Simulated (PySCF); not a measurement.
# C4H3ClNP: electronic excitations and core binding energies

Wanted: the electronic excitations and core binding energies of C4H3ClNP (`Clc1ccpcn1`), by calculation.

Computed with PySCF 2.14.0, with density-fitted response routines of our own, on a single molecule in the gas phase. Atoms are numbered from 0 throughout.

## (1) The molecule as given

10 atoms, charge 0, multiplicity 1; geometry from: GFN2-xTB.

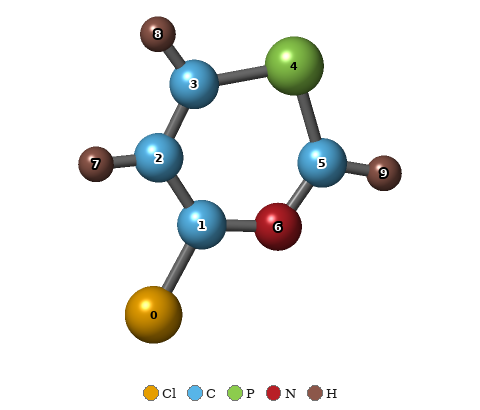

The starting geometry (chlorine amber, carbon blue, phosphorus green, nitrogen red, hydrogen brown), atoms numbered; sticks join atoms by distance.

## (2) Ultraviolet spectrum: PBE0/def2-SVPD

Job settings and geometry (Å):

```
{"job": {"kind": "uv", "xc": "PBE0", "basis": "def2-SVPD", "nstates": 8, "ntriplets": 3}, "charge": 0, "multiplicity": 1}
Cl    -0.861686     2.718818     0.052642
C     -0.235362     1.115477     0.172051
C     -1.130328     0.054586     0.280173
C     -0.684697    -1.244248     0.377836
P      0.991773    -1.720422     0.383121
C      1.691667    -0.127482     0.235738
N      1.073934     1.024897     0.151201
H     -2.188869     0.268960     0.286713
H     -1.422066    -2.033916     0.458503
H      2.774516    -0.052016     0.208258
```

Level: TDDFT PBE0/def2-SVPD, vertical, gas phase, core orbitals frozen in the response.

Command:

```console
$ OMP_NUM_THREADS=1 python probes_run.py task.json out
```

The driver reads the jobs from task.json and runs them one after another.

Further steps of the session: Core-electron binding energies: SCAN, X2C.

**Question.** After this job, these run on its result: delta-SCF UKS SCAN, pcX-2 on the ionised atom, pcseg-1 elsewhere, spin-free X2C. Predict these results of the whole session: lowest singlet (PBE0/def2-SVPD); brightest of those computed; lowest triplet; C1s binding energies (3 of 4 atoms); Cl1s binding energies; Cl2p binding energies; P1s binding energies; P2p binding energies; N1s binding energies.

**Answer**, as computed:

| quantity | value |
| --- | --- |
| lowest singlet (PBE0/def2-SVPD) | 3.96 eV (313 nm), f = 0.005 |
| brightest of those computed | state 4, 4.98 eV, f = 0.210 |
| lowest triplet | 3.08 eV |
| C1s binding energies (3 of 4 atoms) | C5 291.50, C2 291.19, C3 291.04 eV |
| Cl1s binding energies | Cl0 2828.88 eV |
| Cl2p binding energies | Cl0 206.83 eV |
| P1s binding energies | P4 2149.86 eV |
| P2p binding energies | P4 136.65 eV |
| N1s binding energies | N6 405.16 eV |

The lowest singlet, at 3.96 eV, is HOMO−1→LUMO 0.99 and is weak; the strongest absorption computed is state 4 at 4.98 eV. The lowest triplet lies 0.88 eV below the lowest singlet (triplets in Tamm-Dancoff, singlets in full TDDFT). C5 (aromatic CH next to a ring nitrogen) binds its C1s electron 0.46 eV more tightly than C3 (aromatic CH). Only 3 of the 4 C atoms are covered by sound results.

Cost: of two timed runs behind this (inputs of 10 atoms), the shorter took 19 s of wall time and the longer 75 s, on one thread of Arm Neoverse V2. For example: TDDFT PBE0/def2-SVPD, 19 s. The hosts were shared with other jobs.
